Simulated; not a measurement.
# How bonds meet in 57SiO₂–27Al₂O₃–16BaO (mol %) glass

A 57SiO₂–27Al₂O₃–16BaO (mol %) glass at 2.99 g/cm³. The cell comes from a melt at 4000 K, run with the pair potential of Pedone and co-workers (2006) and cooled to 300 K at 25 K/ps. After that cell and atoms were relaxed with r²SCAN, which took the density from 2.89 to 2.99 g/cm³.

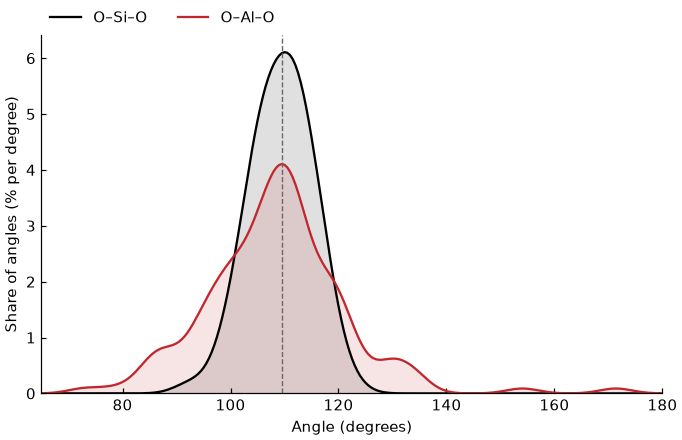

The O–Si–O angles average 109.3° with a standard deviation of 5.5°; every Si atom has four neighbours, and a regular tetrahedron has 109.5° (dashed). The O–Al–O angles average 108.5° with a standard deviation of 12.9°; 22 of the 24 Al atoms have four neighbours and 2 five, counted to 2.2 Å. The curves are smoothed by 3°.

Values given without a source come from calculations.

Measured cost: 24 min on 4 threads of Intel Xeon Platinum 8252C at 3.80GHz (Skylake/Cascade Lake), shared host (cell relaxation, r2SCAN, Ba7Al24Si25O93, 149 atoms, k-mesh 1×1×1, cutoff 500 eV).
